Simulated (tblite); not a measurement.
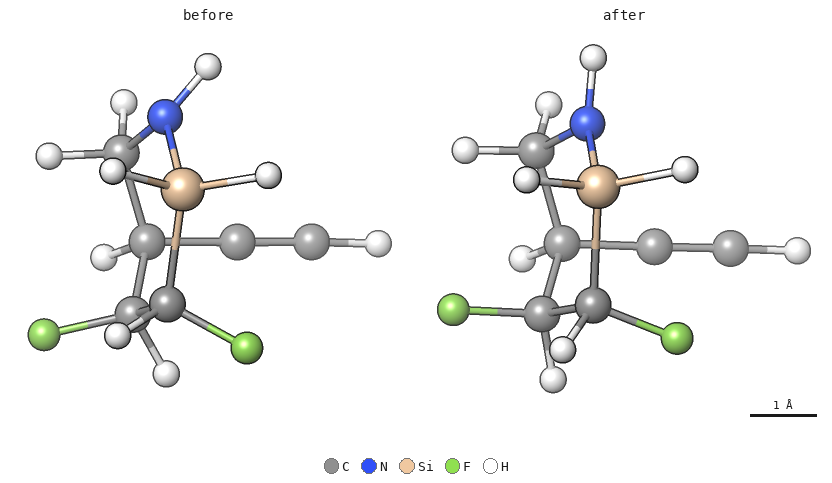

The structure of C6H9F2NSi before (left) and after (right) a relaxation, at one scale.

A ball-and-stick model, seen from a free direction.

All numbers below come from GFN2-xTB geometry optimisation, gas phase (tblite). 

### Describe what moved and what it gained.

Over 97 geometry steps the energy falls by 0.613 eV. The largest move after the best rigid fit is that of an H atom, 0.51 Å. By element the largest moves are H 0.51 Å, F 0.48 Å, C 0.22 Å, N 0.15 Å, Si 0.05 Å. Some distances before and after: C–Si 1.845 → 1.919 Å, C–C 1.468 → 1.536 Å, C–H 1.140 → 1.094 Å, N–Si 1.756 → 1.712 Å. Bond angles that change, for instance: N–Si–H 107.0° → 116.1°, H–Si–H 106.1° → 113.2°, C–N–Si 116.1° → 123.1°. Among other motions, torsion angles change about C–C by about 25°.

Timing: the GFN2-xTB geometry optimisation behind this (19 atoms in its input) needed 1.4 s of wall time on one thread of Arm Neoverse N1, with a peak memory of 0.18 GiB. The host was shared, so the time is rough.
